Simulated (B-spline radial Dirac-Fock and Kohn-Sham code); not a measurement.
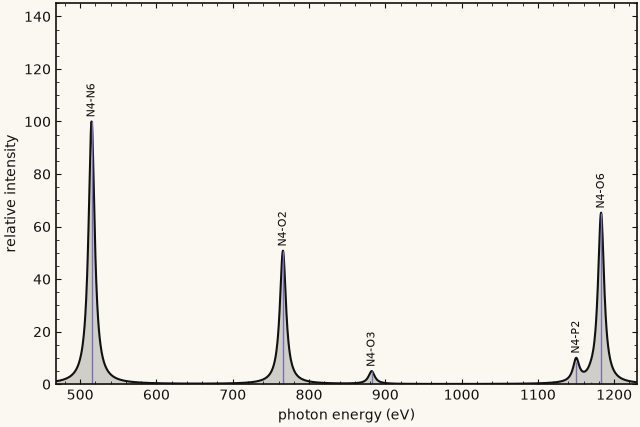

X-ray emission lines that fill an N4 (4d3/2) hole, broadened by a Lorentzian of 9.8 eV full width. System: the ion Lr⁺ in the configuration [Rn] 5f14 7s2. Method: independent-particle rates on relativistic LDA orbitals of the hole state (multipoles to L = 3), energies from Dirac–Fock ΔSCF (computed with a B-spline radial code). Widths ruled by Coster–Kronig decay come out up to twice the measured ones in this model.

Q: Which line is the strongest, where is it and what share of the photons does it carry?

A: N4-N6 at 515.0 eV, 43.5 % of the radiative decays.

Q: How far apart are N4-N6 and N4-O6, and what is their intensity ratio?

A: 668 eV apart, with N4-O6 at 0.65 of the intensity of N4-N6.
